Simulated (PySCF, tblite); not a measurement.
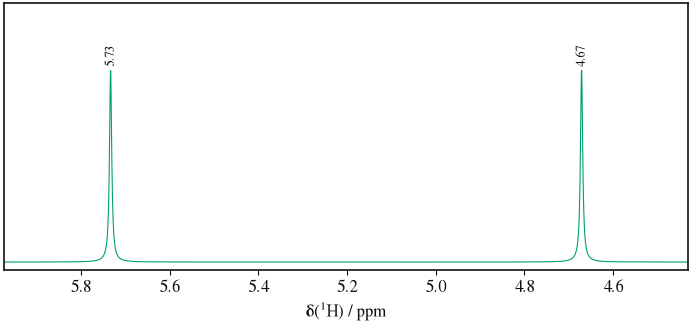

GIAO shifts, PBE0/pcSseg-1 in PySCF, at a GFN2-xTB geometry (a minimum by its frequencies), against TMS for ¹H computed at the same level. Gas phase, fully decoupled, line heights follow the number of nuclei, widths are arbitrary (no quadrupolar broadening); values of one conformer, averaged over methyl-type rotors and exact or near symmetry.

> Which molecule was computed?
A. C₆H₁₀S, SMILES CC1(C)CCC1=S
B. AlBH₄O, SMILES B[O][AlH2], singlet
C. C₅H₇FS, SMILES C[C@@]1(F)CCC1=S
D. C₄H₉BN₂Si, SMILES B1N[C@@H]2C=C[SiH2]N1C2

B. Its ¹H signals: 5.73 (2 H), 4.67 (2 H) ppm.

Caveats: the tight-binding geometry is rougher than a DFT one and adds to the error.
